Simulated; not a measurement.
ClH$_{10}$NSi$_{3}$

Input file:

```
crystal:
  periodic: [false, false, false]
  atoms:
    - {symbol: Si, position_ang: [0.186431, -1.286617, -1.010695]}
    - {symbol: Cl, position_ang: [1.341383, -0.128304, -2.625958]}
    - {symbol: H, position_ang: [0.190802, 1.115162, -0.980942]}
    - {symbol: N, position_ang: [0.013458, 0.460441, -0.213166]}
    - {symbol: Si, position_ang: [1.316169, 0.676895, 1.019707]}
    - {symbol: Si, position_ang: [-1.662135, 0.562390, 0.455780]}
    - {symbol: H, position_ang: [-0.671444, -1.736305, 0.199707]}
    - {symbol: H, position_ang: [-0.765516, -1.743955, -2.050111]}
    - {symbol: H, position_ang: [1.419444, -2.020469, -0.634685]}
    - {symbol: H, position_ang: [1.252308, -0.514196, 1.890986]}
    - {symbol: H, position_ang: [0.984590, 1.903945, 1.784288]}
    - {symbol: H, position_ang: [2.594888, 0.808878, 0.296954]}
    - {symbol: H, position_ang: [-2.588367, -0.146964, -0.447757]}
    - {symbol: H, position_ang: [-1.641594, 0.033724, 1.834807]}
    - {symbol: H, position_ang: [-1.970517, 2.015374, 0.481084]}
basis:
  gaussian: {orbitals: def2-TZVPP}
hamiltonian: {xc: pbe0, dispersion: d4}
output: {orbitals: {seedname: orbitals}}
```

Command:

```sh
dft run in.yaml --threads 4 --pin off --events-out ev --progress --plain --max-ram 46080MiB --backend cuda --devices 0, --max-vram 37GiB
```

The reactant side of a reaction path; geometry: PBE0-D4/def2-TZVP.

Level of theory: RKS PBE0-D4/def2-TZVPP.

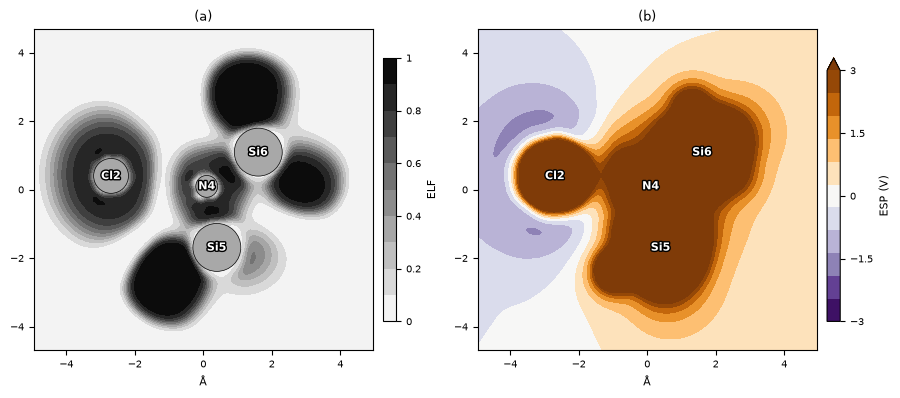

Figure 1. (a) electron localisation function; (b) molecular electrostatic potential on the plane of atoms Si5, N4 and Si6. Grey discs cover the atomic cores in the ELF map.

**Read the bonding off the picture.**

- The section cuts through Cl, N and Si sites.
- Si–N (1.81 Å): the ELF peaks at about 0.90 between the atoms; a shared but strongly polarised pair.
- The ELF also peaks beside Cl2, away from the bonds: lone-pair regions.
- In this plane, outside the dense part of the molecule, the potential is most negative (−1.5 V) near Cl2.

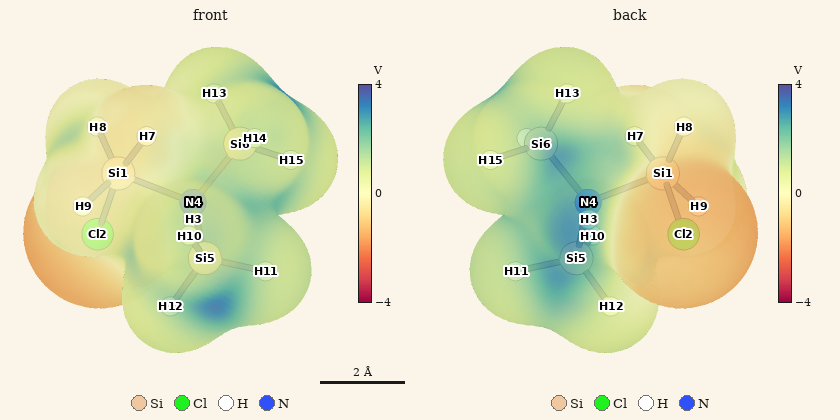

Figure 2. The molecular electrostatic potential painted on the density surface at 0.004 e/bohr³, seen from the front and from behind; red is negative and blue positive.

**Which sites attract a positive test charge, and which a negative one?**

A positive charge is drawn to the negative regions and a negative charge to the positive ones. The most negative region (about −1.5 V) lies over Cl2, the most positive (about +3.1 V) over H3, Si5 and Si6.

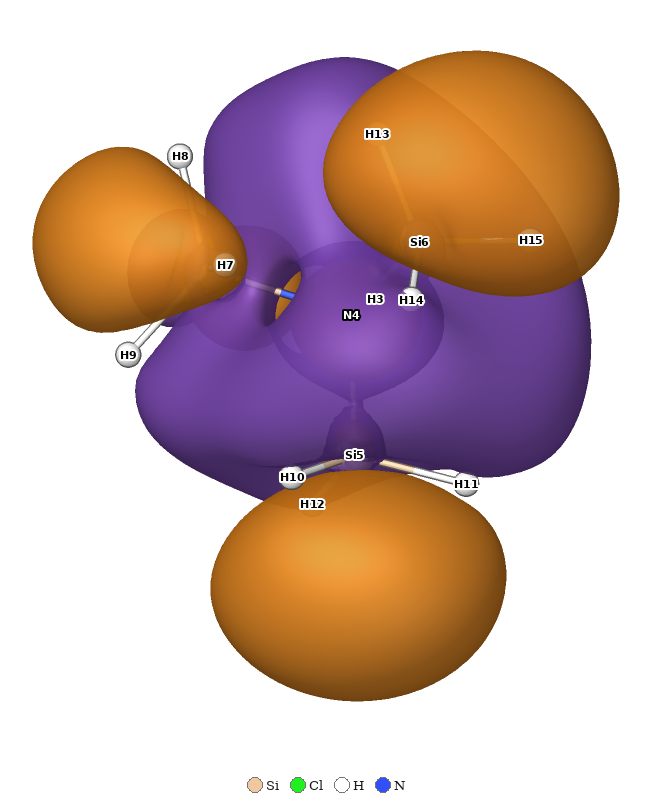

Figure 3. The LUMO at ±0.04 Å⁻³ᐟ² (orange and purple are the two phases), seen at a tilt.

**Where does this orbital lie, and at what energy?**

It lies mainly on Si5 (about 30 %), Si6 (about 25 %), Si1 (about 10 %) and N4 (about 10 %). Its energy is −1.07 eV.

The PBE0-D4/def2-TZVPP run behind this (15 atoms in its input) took 2.2 s on one NVIDIA H100 GPU, with 4 threads of AMD EPYC 7R13. The host and GPU were shared with other jobs. The program was a development build.
